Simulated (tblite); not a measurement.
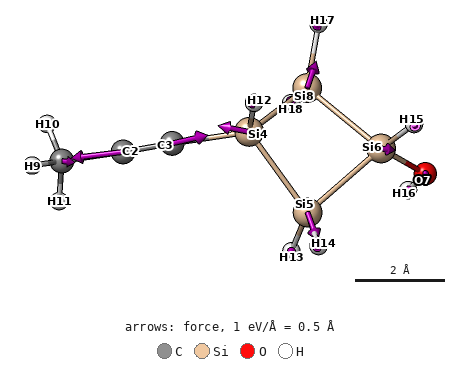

Starting geometry of C3H10OSi4 with the computed forces as purple arrows. Style: ball-and-stick. Shown from a free direction.

Computed with GFN2-xTB geometry optimisation, gas phase in tblite 0.8.0. 

Q: Is this structure relaxed? If not, where do the atoms go?

A: It isn't relaxed: the largest force vector, on a C atom, is 2.50 eV/Å. The final displacements have little in common with the starting forces (cosine between the two patterns 0.09). The energy falls by 0.652 eV in 117 geometry steps. The largest move after the best rigid fit is that of an H atom, 1.56 Å. Largest moves by element: H 1.56 Å, O 1.29 Å, Si 0.55 Å, C 0.53 Å. Some distances before and after: Si–Si 2.270 → 2.369 Å, Si–Si 2.294 → 2.358 Å, H–Si 1.491 → 1.464 Å, C–C 1.474 → 1.448 Å. Bond angles that change, for instance: O–Si–H 112.5° → 96.6°, C–Si–H 114.0° → 102.9°, H–Si–H 112.9° → 102.8°. Among other motions, torsion angles change about Si–Si by about 35°, Si–Si by about 35°, Si–Si by about 35°. Cost: 1.5 s on 1 thread of Intel(R) Xeon(R) Platinum 8488C, on a shared host.
